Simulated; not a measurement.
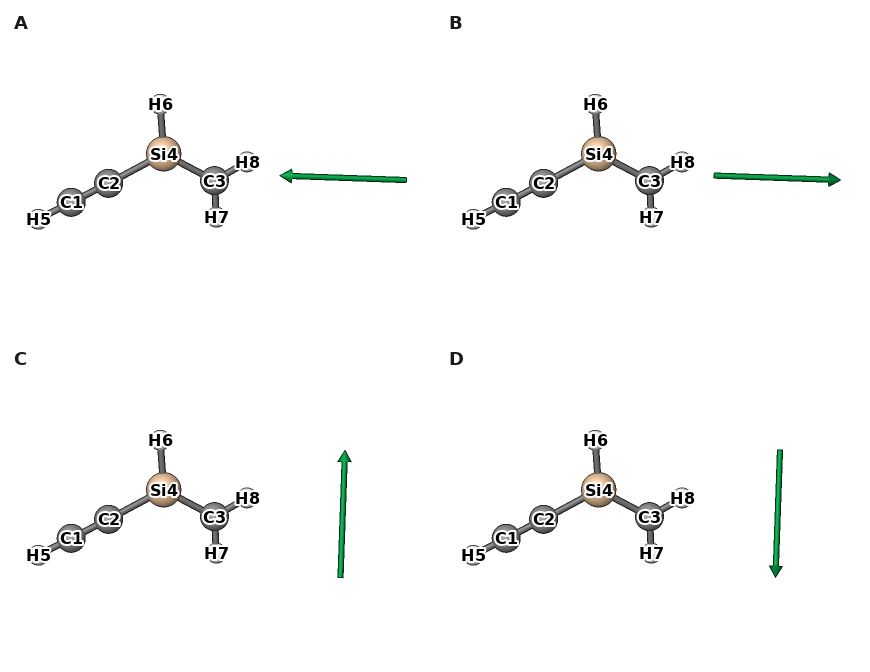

The same molecule four times, each with an arrow. The geometry was computed by an optimisation with PBE0-D4/def2-TZVP. No frequency run is at hand to confirm it as a minimum. Method: RKS PBE0-D4/def2-TZVP.

### Which arrow points along the dipole moment, from the negative to the positive end?

A. The dipole moment is 1.25 D; it points from the side of H8 to the side of H5 (the outermost atoms at the two ends).

Cost: the PBE0-D4/def2-TZVP run behind this (8 atoms in its input) took 15 s of wall time on 2 threads of Arm Neoverse V2. The host was shared with other jobs. The program was a development build.
